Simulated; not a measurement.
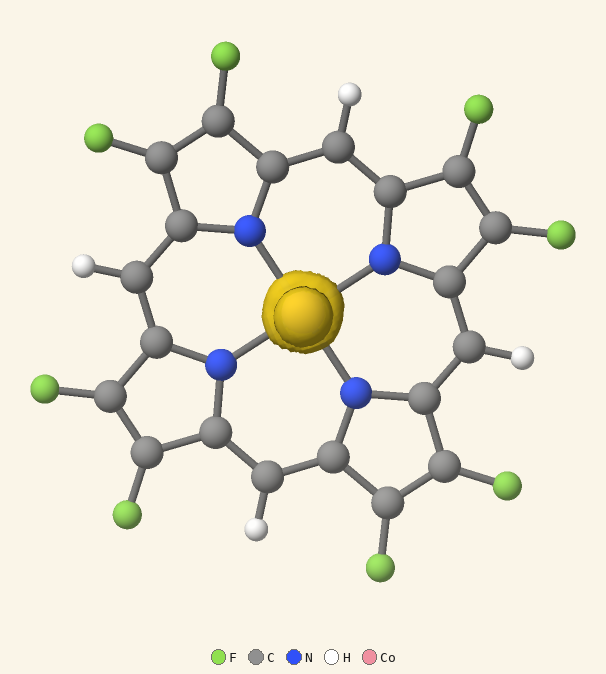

Figure 1: C₂₀H₄CoF₈N₄ (doublet). Isosurfaces of the spin density (α minus β) at +0.05 (yellow) and −0.05 e/Å³ (cyan), seen at a tilt.

Geometry: PBE-D4/def2-SVP; not at a stationary point (largest force 1.0 eV/Å).

These are results of UKS PBE0-D4/def2-SVP, not measurements.

```yaml
atoms:
  - { symbol: F, position_ang: [-2.5382, 4.8211, 0.0084] }
  - { symbol: C, position_ang: [-1.5055, 3.9814, 0.0057] }
  - { symbol: C, position_ang: [-0.1650, 4.2527, -0.0010] }
  - { symbol: F, position_ang: [0.4601, 5.4278, -0.0056] }
  - { symbol: C, position_ang: [0.5158, 2.9776, -0.0016] }
  - { symbol: C, position_ang: [1.8971, 2.8634, -0.0052] }
  - { symbol: C, position_ang: [2.5395, 1.6353, -0.0022] }
  - { symbol: N, position_ang: [1.9316, 0.3917, 0.0026] }
  - { symbol: C, position_ang: [2.9753, -0.5174, 0.0045] }
  - { symbol: C, position_ang: [2.8613, -1.8988, 0.0062] }
  - { symbol: C, position_ang: [1.6330, -2.5411, 0.0052] }
  - { symbol: N, position_ang: [0.3896, -1.9330, 0.0040] }
  - { symbol: C, position_ang: [-0.5198, -2.9766, 0.0017] }
  - { symbol: C, position_ang: [-1.9011, -2.8624, 0.0008] }
  - { symbol: C, position_ang: [-2.5435, -1.6343, 0.0027] }
  - { symbol: N, position_ang: [-1.9356, -0.3908, 0.0053] }
  - { symbol: C, position_ang: [-2.9793, 0.5184, 0.0072] }
  - { symbol: C, position_ang: [-2.8652, 1.8997, 0.0096] }
  - { symbol: C, position_ang: [-1.6370, 2.5420, 0.0076] }
  - { symbol: N, position_ang: [-0.3935, 1.9340, 0.0038] }
  - { symbol: C, position_ang: [-4.2542, -0.1626, 0.0056] }
  - { symbol: F, position_ang: [-5.4292, 0.4625, 0.0064] }
  - { symbol: C, position_ang: [-3.9829, -1.5031, 0.0026] }
  - { symbol: F, position_ang: [-4.8224, -2.5359, -0.0005] }
  - { symbol: C, position_ang: [0.1609, -4.2517, 0.0012] }
  - { symbol: F, position_ang: [-0.4643, -5.4267, -0.0011] }
  - { symbol: C, position_ang: [1.5014, -3.9805, 0.0038] }
  - { symbol: F, position_ang: [2.5341, -4.8201, 0.0041] }
  - { symbol: C, position_ang: [4.2502, 0.1636, 0.0021] }
  - { symbol: F, position_ang: [5.4254, -0.4613, 0.0034] }
  - { symbol: C, position_ang: [3.9789, 1.5041, -0.0026] }
  - { symbol: F, position_ang: [4.8183, 2.5370, -0.0066] }
  - { symbol: H, position_ang: [2.5036, 3.7778, -0.0098] }
  - { symbol: H, position_ang: [3.7757, -2.5053, 0.0066] }
  - { symbol: H, position_ang: [-2.5075, -3.7768, -0.0015] }
  - { symbol: H, position_ang: [-3.7796, 2.5063, 0.0112] }
  - { symbol: Co, position_ang: [-0.0019, 0.0005, 0.0042] }
```

> Describe the spin distribution.

The unpaired spin (1 electron) lies mostly on Co37 (about 1.0), in electrons by Hirshfeld's partition.

Time and hardware: the PBE0-D4/def2-SVP single point behind this (37 atoms in its input) took 13 s on one NVIDIA H100 GPU, with 2 threads of AMD EPYC 7R13. Launch command: `dft run in.yaml --threads 2 --pin off --events-out ev --progress --plain --max-ram 22528MiB --backend cuda --devices 0, --max-vram 18GiB`. The host and GPU were shared with other jobs. The program was a development build.
